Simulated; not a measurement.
# SnSeS monolayer, Janus: optical mode 3 E to A' single part against strain, fitted and tested on a withheld row

System: SnSeS monolayer, Janus, 1 Sn, 1 S and 1 Se in the cell.

Method: DFT PBEsol, scalar-relativistic, plane waves, PAW; PAW set soft_1. Settings shared by all rows: cutoff 420 eV. The width is clamped, so the contraction across the strain that a free sheet shows is left out. These are harmonic frequencies at zero temperature: anharmonic shifts, linewidths and thermal expansion are left out. Spin-orbit coupling is left out, which can matter for the heavy elements here. The starting cell was built on a prototype and not taken from a measurement. The PAW files were made for PBE; the program adapts parts of them to the functional of the run, but their partial waves stay those of PBE, an approximation that was not tested in this session. Only the zone centre was solved, so an instability at another wavevector cannot show here.

Optical modes are counted from below at rest and tracked from member to member by their patterns, and modes that stay within 0.3 cm⁻¹ of each other stand once; the cell is clamped and the atoms are relaxed.

The table, with one value held back:

```
strain (%)  optical mode 3 E to A' single part (cm⁻¹)
        -3                                     198.35
        -2                                     195.11
        -1                                     191.46
         0                                     187.53
         1                                          ?
         2                                     178.68
         3                                     173.83
         4                                     168.76
         5                                     163.58
```

Choose a law, fit it, and give the withheld optical mode 3 E to A' single part (strain = 1 %).

**Law.** A mode that keeps its pattern shifts smoothly with strain, linearly at first; a cubic holds the slope and its change. In symbols, ω = c0 + c1 x + c2 x² + c3 x³, x in %, with optical mode 3 E to A' single part in cm⁻¹.

**Fit.** Least squares on 8 rows gives c0 = 187.516, c1 = -4.1346, c2 = -0.15857 and c3 = 0.0054798.

```
strain (%)  computed      fit  computed − fit
        -3    198.35  198.345           0.005
        -2    195.11  195.107           0.003
        -1    191.46  191.487          -0.027
         0    187.53  187.516           0.014
         2    178.68  178.656           0.024
         3    173.83  173.833          -0.003
         4    168.76  168.791          -0.031
         5    163.58  163.564           0.016
```

At zero strain the mode shifts by -4.13 cm⁻¹, or -2.2 %, for each percent of strain.

**Prediction.** At strain = 1 % the law predicts 183.228 cm⁻¹. The computed value is 183.23 cm⁻¹, within one unit of its last digit of the prediction. The row lies between fitted rows, so this is an interpolation. The miss is of the size of the rounding of the printed values.

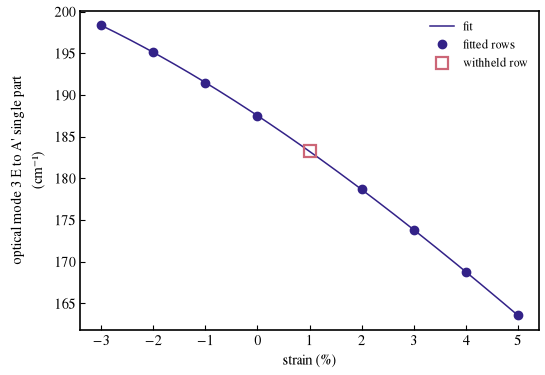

The rows, the fitted law and the withheld row.

Measured cost of this study's runs, whether or not they are used above (PBEsol, SnSeS, 3 atoms, cutoff 420 eV), all on 8 threads of Arm Neoverse V2, shared host:

| run | k-mesh | runs | wall time |
| --- | --- | --- | --- |
| cell relaxation | 6×6×1 | 1 | 6.2 s |
| cell relaxation | 9×9×1 | 2 | 6.4 to 7.4 s each |
| DFPT phonons | 9×9×1 | 9 | 21 to 34 s each |
| relaxation of atoms | 9×9×1 | 8 | 12 to 17 s each |

[Logs are printed without paths, hosts, clocks, repeated set-up lines and the standing remarks that a program may print on its own settings, such as how far it seeks lower states.]

[Hosts, paths, dates, database ids (printed as entryN), source tags and the programs' standing remarks are cut or masked in the printed files.]
